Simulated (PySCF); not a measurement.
**doublet [GeH4]+: levels of theory compared**

We compute a comparison of 5 runs (U-r2SCAN/STO-6G, U-wB97X-V/STO-6G, UPBE0/STO-6G, NEVPT2(3,3)/STO-6G, FCI/STO-6G) of doublet [GeH4]+. Input form: a Python script.

The results are computed with PySCF 2.14.0.

10 further runs of the same task are left out: 3 that didn't finish, 7 set aside as unsound or not needed.

## (1) The molecule

[GeH4]+: 5 atoms, total charge +1, spin state doublet. SMILES of the parent species: `[H][Ge]([H])([H])[H]`. The shape comes from GFN2-xTB, which is rough for such elements, and wasn't checked as a minimum. That shape belongs to the parent species and isn't relaxed for this state.

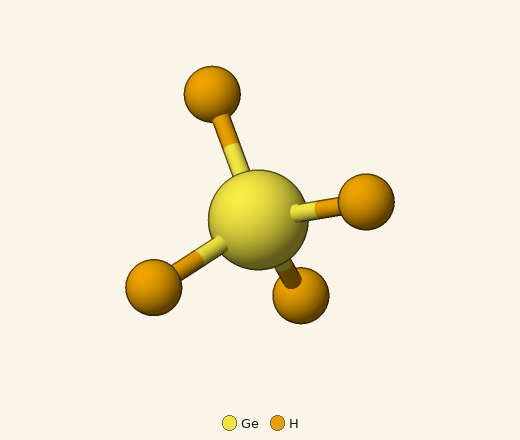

The structure, seen from a chosen angle (germanium yellow, hydrogen amber).

## (2) The energy at U-r2SCAN/STO-6G (run 1)

Contents of run.py:

```python
from pyscf import gto, dft

mol = gto.Mole()
mol.atom = [
    ('Ge', (0.000120, 0.000440, -0.000220)),
    ('H', (0.011480, -0.018150, 1.481920)),
    ('H', (1.394900, 0.010030, -0.503500)),
    ('H', (-0.707610, 1.213950, -0.473620)),
    ('H', (-0.698890, -1.206270, -0.504580)),
]
mol.basis = 'sto-6g'
mol.max_memory = 1860
mol.spin = 1
mol.verbose = 3
mol.charge = 1
mol.build()

calc0 = dft.UKS(mol, xc='r2scan')
calc0.grids.level = 5
calc0.conv_tol = 1e-10
calc0.kernel()
if not calc0.converged:
    calc0 = calc0.newton().run(calc0.mo_coeff, calc0.mo_occ)

e_tot = calc0.e_tot
print('Final energy', e_tot)
```

Command:

```bash
OMP_NUM_THREADS=1 python run.py
```

Output:

```text
WARN: HOMO -0.555639905565561 >= LUMO -0.555639905565558

converged SCF energy = -2067.75008688901  <S^2> = 0.75099662  2S+1 = 2.0009964
Final energy -2067.75008688901
```

Wall time 11 s (1 thread of Intel Xeon Platinum 8259CL at 2.50GHz (Skylake/Cascade Lake), shared host); peak memory 0.23 GiB.

## (3) The energy at U-wB97X-V/STO-6G (run 2)

Contents of job.py:

```python
from pyscf import gto, dft

mol = gto.M(
    atom='''
Ge     0.000227     0.000831    -0.000416
H      0.021694    -0.034299     2.800423
H      2.635979     0.018954    -0.951477
H     -1.337189     2.294033    -0.895012
H     -1.320711    -2.279520    -0.953518
''',
    basis='sto-6g',
    spin=1,
    unit='bohr',
    charge=1,
    max_memory=1860,
    verbose=4,
)

mf = dft.UKS(mol)
mf.xc = 'wb97x-v'
mf.grids.level = 5
mf.nlcgrids.level = 1
mf.conv_tol = 1e-10
mf.kernel()
if not mf.converged:
    mf = mf.newton().run(mf.mo_coeff, mf.mo_occ)

e_final = mf.e_tot
print('E = %.10f Eh' % e_final)
```

Command:

```bash
OMP_NUM_THREADS=1 python job.py
```

Output:

```text
PySCF version 2.14.0

[INPUT] num. atoms = 5
[INPUT] num. electrons = 35
[INPUT] charge = 1
[INPUT] spin (= nelec alpha-beta = 2S) = 1
[INPUT] symmetry False subgroup None
[INPUT] Mole.unit = bohr
[INPUT] Symbol           X                Y                Z      unit          X                Y                Z       unit  Magmom
[INPUT]  1 Ge     0.000120123227   0.000439746262  -0.000220137720 AA    0.000227000000   0.000831000000  -0.000416000000 Bohr   0.0
[INPUT]  2 H      0.011479970414  -0.018150249157   1.481920032536 AA    0.021694000000  -0.034299000000   2.800423000000 Bohr   0.0
[INPUT]  3 H      1.394900015264   0.010030024856  -0.503499945115 AA    2.635979000000   0.018954000000  -0.951477000000 Bohr   0.0
[INPUT]  4 H     -0.707609945493   1.213949984698  -0.473619953900 AA   -1.337189000000   2.294033000000  -0.895012000000 Bohr   0.0
[INPUT]  5 H     -0.698890163411  -1.206270035836  -0.504579995802 AA   -1.320711000000  -2.279520000000  -0.953518000000 Bohr   0.0

[... 51 lines left out ...]
WARN: beta  nocc = 17  HOMO -0.592396426530826 >= LUMO -0.592176536935032
[... 1 line left out ...]
WARN: HOMO -0.592176536935033 >= LUMO -0.592176536935032
[... 78 lines left out ...]
converged SCF energy = -2067.50910202959  <S^2> = 0.75228256  2S+1 = 2.0022813
E = -2067.5091020296 Eh
```

It took 56 s on 1 thread of Intel Xeon Platinum 8259CL at 2.50GHz (Skylake/Cascade Lake), shared host; peak memory 0.22 GiB.

## (4) The energy at UPBE0/STO-6G (run 3)

Contents of run.py:

```python
from pyscf import gto, dft

mol = gto.M(
    atom='''
Ge     0.000227     0.000831    -0.000416
H      0.021694    -0.034299     2.800423
H      2.635979     0.018954    -0.951477
H     -1.337189     2.294033    -0.895012
H     -1.320711    -2.279520    -0.953518
''',
    max_memory=1860,
    unit='bohr',
    charge=1,
    basis='sto-6g',
    spin=1,
    verbose=4,
)

myscf = dft.UKS(mol, xc='pbe0')
myscf.grids.level = 5
myscf.conv_tol = 1e-10
myscf.kernel()
if not myscf.converged:
    myscf = myscf.newton().run(myscf.mo_coeff, myscf.mo_occ)

energy = myscf.e_tot
print('Final energy', energy)
```

Command:

```bash
OMP_NUM_THREADS=1 python run.py
```

Output:

```text
PySCF version 2.14.0

[INPUT] num. atoms = 5
[INPUT] num. electrons = 35
[INPUT] charge = 1
[INPUT] spin (= nelec alpha-beta = 2S) = 1
[INPUT] symmetry False subgroup None
[INPUT] Mole.unit = bohr
[INPUT] Symbol           X                Y                Z      unit          X                Y                Z       unit  Magmom
[INPUT]  1 Ge     0.000120123227   0.000439746262  -0.000220137720 AA    0.000227000000   0.000831000000  -0.000416000000 Bohr   0.0
[INPUT]  2 H      0.011479970414  -0.018150249157   1.481920032536 AA    0.021694000000  -0.034299000000   2.800423000000 Bohr   0.0
[INPUT]  3 H      1.394900015264   0.010030024856  -0.503499945115 AA    2.635979000000   0.018954000000  -0.951477000000 Bohr   0.0
[INPUT]  4 H     -0.707609945493   1.213949984698  -0.473619953900 AA   -1.337189000000   2.294033000000  -0.895012000000 Bohr   0.0
[INPUT]  5 H     -0.698890163411  -1.206270035836  -0.504579995802 AA   -1.320711000000  -2.279520000000  -0.953518000000 Bohr   0.0

[... 39 lines left out ...]
WARN: beta  nocc = 17  HOMO -0.565196348380851 >= LUMO -0.56502189706173
[... 58 lines left out ...]
converged SCF energy = -2067.43122913941  <S^2> = 0.75158648  2S+1 = 2.0015859
Final energy -2067.431229139408
```

Wall time 8.4 s (1 thread of Intel Xeon Platinum 8259CL at 2.50GHz (Skylake/Cascade Lake), shared host); peak memory 0.21 GiB.

Run 4 isn't shown in full; the table further down has it.

## (5) The energy at FCI/STO-6G (run 5)

Contents of job.py:

```python
from pyscf import gto, mcscf

system = gto.Mole()
system.atom = '''
Ge       0.000120       0.000440      -0.000220
H        0.011480      -0.018150       1.481920
H        1.394900       0.010030      -0.503500
H       -0.707610       1.213950      -0.473620
H       -0.698890      -1.206270      -0.504580
'''
system.max_memory = 1860
system.charge = 1
system.basis = 'sto-6g'
system.verbose = 3
system.spin = 1
system.build()

mf = system.ROHF()
mf.conv_tol = 1e-10
mf.kernel()
if not mf.converged:
    mf = mf.newton().run(mf.mo_coeff, mf.mo_occ)

cas = mcscf.CASCI(mf, mf.mo_coeff.shape[-1] - 9, (system.nelec[0] - 9, system.nelec[1] - 9))  # full CI above the frozen core
cas.fix_spin_(ss=0.75)
cas.kernel()
etot = cas.e_tot
print('E = %.10f Eh' % etot)
```

Command:

```bash
OMP_NUM_THREADS=1 python job.py
```

Output:

```text
converged SCF energy = -2066.20699767906
CASCI E = -2066.28955672310  E(CI) = -114.421661309201  S^2 = 0.7500000
E = -2066.2895567231 Eh
```

It took 26 s on 1 thread of Intel Xeon Platinum 8259CL at 2.50GHz (Skylake/Cascade Lake), shared host; peak memory 0.32 GiB.

## (6) The series

| run | level | nlc grid | integration grid | energy (Eh) | HOMO energy (eV) | LUMO energy (eV) | ⟨S²⟩ | wall time |
| --- | --- | --- | --- | --- | --- | --- | --- | --- |
| 1 | U-r2SCAN/STO-6G | – | 5 | -2067.750087 | -15.95 | -15.62 | 0.751 | 11 s |
| 2 | U-wB97X-V/STO-6G | 1 | 5 | -2067.509102 | -19.58 | -12.24 | 0.752 | 56 s |
| 3 | UPBE0/STO-6G | – | 5 | -2067.431229 | -17.08 | -14.54 | 0.752 | 8.4 s |
| 4 | NEVPT2(3,3)/STO-6G | – | – | -2066.272604 | – | – | – | 2.2 s |
| 5 | FCI/STO-6G | – | – | -2066.289557 | – | – | – | 26 s |

## (7) Summary of results

| quantity | value |
| --- | --- |
| run 5: total energy | -2066.28956 Eh |
| run 5: correlation energy (9 core orbitals frozen) | -82.6 mEh |

What this shows: Totals of different functionals can't be ranked against each other. In runs 1, 2, 3, 4, 5 the basis is minimal, so the values are rough. All runs together took 1.7 min, the longest 56 s.
